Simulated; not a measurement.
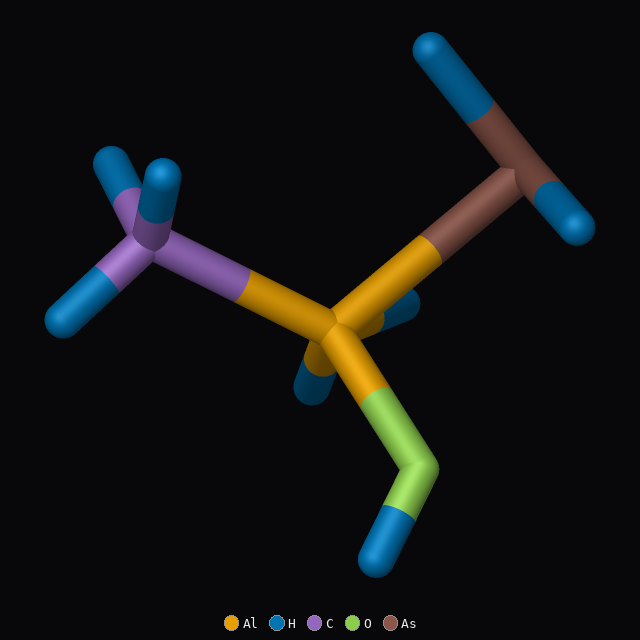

Geometry: start. Properties computed with RKS PBE0-D4/def2-SVP.

Predict the main results.

The species is CH₈AlAsO.
- dipole moment: 1.22 D

The PBE0-D4/def2-SVP run behind this (12 atoms in its input) took 55 s of wall time on 8 threads of Arm Neoverse V1. The host was shared, and the program was a development build.
